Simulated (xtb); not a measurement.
# BGeH2Cl3 (SMILES [Cl][GeH2][B](Cl)Cl) at GFN1-xTB

Aim: a geometry optimisation of BGeH2Cl3. 

Program for the calculation: xtb 6.7.1.

8 further runs of the same task are left out: 8 set aside as unsound or not needed.

## 1. Starting point

The species is BGeH2Cl3 (7 atoms), meant as a singlet with charge 0. As SMILES, `[Cl][GeH2][B](Cl)Cl`. The shape comes from GFN2-xTB, which is rough for such elements, and wasn't checked as a minimum. The run starts from this shape.

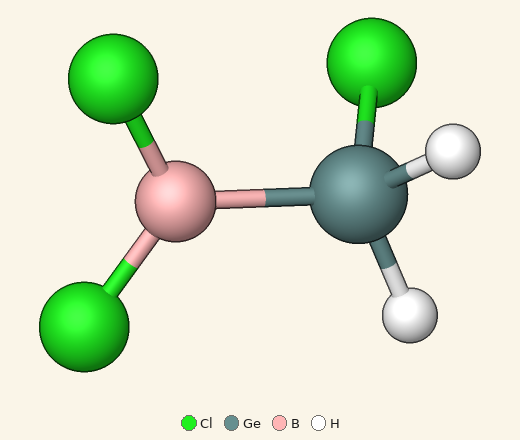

Viewed from a chosen angle; chlorine green, germanium teal, boron pink, hydrogen white.

## 2. A geometry optimisation at GFN1-xTB

xcontrol

```
$chrg 0
$spin 0
$end
```

geom.xyz

```xyz
7
BCl3GeH2
Cl    -1.19692    -1.15172     1.76219
Ge     0.38242    -0.19809     0.73239
B     -0.30477     0.38473    -1.11290
Cl    -0.62683    -0.78530    -2.30693
Cl    -0.60603     2.02707    -1.44353
H      0.83843     0.92515     1.63542
H      1.51370    -1.20184     0.73336
```

On the command line:

```bash
$ xtb -o vtight -I xcontrol --gfn 1 -- geom.xyz | tee geom.out
```

Log:

```text
* xtb version 6.7.1
[...]
          :  # basis functions                  48          :
[...]
          :  # electrons                        30          :
[...]
          :  Hamiltonian                  GFN1-xTB          :
[...]
          :  net charge                          0          :
          :  unpaired electrons                  0          :
[...]
   *** convergence criteria satisfied after 11 iterations ***
[...]
   *** GEOMETRY OPTIMIZATION CONVERGED AFTER 18 ITERATIONS ***
[...]
   *** convergence criteria satisfied after 3 iterations ***
[...]
         ::                     SUMMARY                     ::
         :::::::::::::::::::::::::::::::::::::::::::::::::::::
         :: total energy             -17.046039576958 Eh    ::
         :: gradient norm              0.000038623970 Eh/a0 ::
         :: HOMO-LUMO gap              3.745670927392 eV    ::
         ::.................................................::
         :: SCC energy               -17.102197866982 Eh    ::
         :: -> electrostatic           0.016081686104 Eh    ::
         :: repulsion energy           0.059656927083 Eh    ::
         :: dispersion energy         -0.003498637059 Eh    ::
         :: halogen bond corr.         0.000000000000 Eh    ::
         :: add. restraining           0.000000000000 Eh    ::
         :: total charge              -0.000000000000 e     ::
         :::::::::::::::::::::::::::::::::::::::::::::::::::::
[...]
        15        2.0000           -0.4366390             -11.8816 (HOMO)
        16                         -0.2989882              -8.1359 (LUMO)
[...]
     #   Z sym  total        # sym  WBO       # sym  WBO       # sym  WBO
 ---------------------------------------------------------------------------
     1  17 Cl   1.431 --     2 Ge   1.342
     2  32 Ge   4.317 --     1 Cl   1.342     7 H    0.918     6 H    0.918
                             3 B    0.885     4 Cl   0.127     5 Cl   0.127
     3   5 B    3.234 --     5 Cl   1.132     4 Cl   1.132     2 Ge   0.885
     4  17 Cl   1.336 --     3 B    1.132     2 Ge   0.127
     5  17 Cl   1.336 --     3 B    1.132     2 Ge   0.127
     6   1 H    0.998 --     2 Ge   0.918
     7   1 H    0.998 --     2 Ge   0.918
 ---------------------------------------------------------------------------
[...]
          | TOTAL ENERGY              -17.046039576958 Eh   |
          | GRADIENT NORM               0.000038623970 Eh/α |
          | HOMO-LUMO GAP               3.745670927392 eV   |
           -------------------------------------------------
[...]
```

Standard error:

```text
normal termination of xtb
```

It also wrote xtbopt.xyz:

```text
7
 energy: -17.046039576958 gnorm: 0.000038623970 xtb: 6.7.1
Cl          -1.24430945304203       -1.07522062271386        1.79930206599178
Ge           0.41013332518853       -0.20400721350124        0.74762911999919
B           -0.28565342901259        0.37120197529972       -1.07048319409768
Cl          -0.26593179218261       -0.72586867678124       -2.42674558735089
Cl          -0.96818108114021        1.95877089348058       -1.30891728579319
H            0.89306931240843        0.92257088923076        1.58147891785430
H            1.46087311778044       -1.24744724501471        0.67773596339649
```

Wall time 0.55 s (1 thread of Intel Xeon at 2.50GHz (Skylake/Cascade Lake), shared host).

Steps, from the record of the run:

| step | energy from the first frame kept (eV) |
| --- | --- |
| 0 | 0.0000 |
| 1 | -0.0616 |
| 2 | -0.0756 |
| 3 | -0.0777 |
| 4 | -0.0774 |
| 5 | -0.0804 |
| 6 | -0.0807 |
| 7 | -0.0812 |
| 8 | -0.0821 |
| 9 | -0.0827 |
| 10 | -0.0834 |
| 11 | -0.0838 |
| 12 | -0.0839 |
| 13 | -0.0840 |
| 14 | -0.0841 |
| 15 | -0.0841 |
| 16 | -0.0841 |
| 17 | -0.0841 |

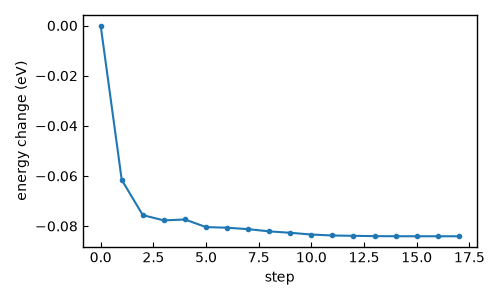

Energy along the run.

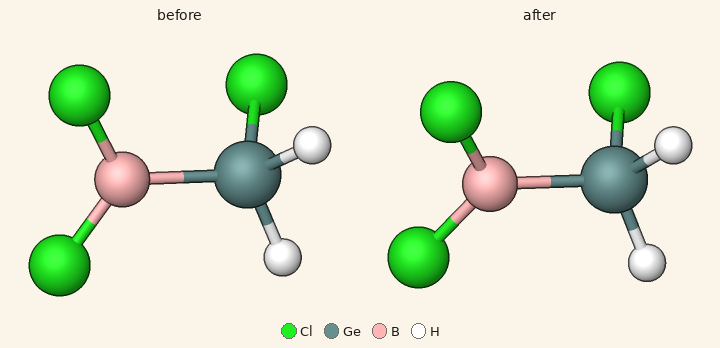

Before and after, at one scale.

After the run. Bond lengths: Cl1–Ge2 2.145 Å, Ge2–B3 2.030 Å, B3–Cl4 1.745 Å, B3–Cl5 1.744 Å, Ge2–H6 1.482 Å, Ge2–H7 1.482 Å. Angles: Cl1–Ge2–B3 106.8°, Ge2–B3–Cl4 120.9°, Ge2–B3–Cl5 121.0°, Cl4–B3–Cl5 118.1°, Cl1–Ge2–H6 106.5°, Cl1–Ge2–H7 106.5°, B3–Ge2–H6 113.6°, B3–Ge2–H7 113.6°, H6–Ge2–H7 109.3°.

## 3. Results

At GFN1-xTB:

| quantity | value |
| --- | --- |
| total energy at the end | -17.04604 Eh |
| dipole moment | 1.71 D |
| HOMO energy | -11.88 eV |
| LUMO energy | -8.14 eV |
| HOMO–LUMO gap | 3.75 eV |
| dispersion energy | -9.19 kJ/mol |

In words: At the final geometry: Bond lengths: Cl1–Ge2 2.145 Å, Ge2–B3 2.030 Å, B3–Cl4 1.745 Å, B3–Cl5 1.744 Å, Ge2–H6 1.482 Å, Ge2–H7 1.482 Å. Angles: Cl1–Ge2–B3 106.8°, Ge2–B3–Cl4 120.9°, Ge2–B3–Cl5 121.0°, Cl4–B3–Cl5 118.1°, Cl1–Ge2–H6 106.5°, Cl1–Ge2–H7 106.5°, B3–Ge2–H6 113.6°, B3–Ge2–H7 113.6°, H6–Ge2–H7 109.3°. The optimisation took 18 steps and changed the energy by -0.084 eV. Mulliken charges run from -0.11 on Cl4 to +0.29 on B3.
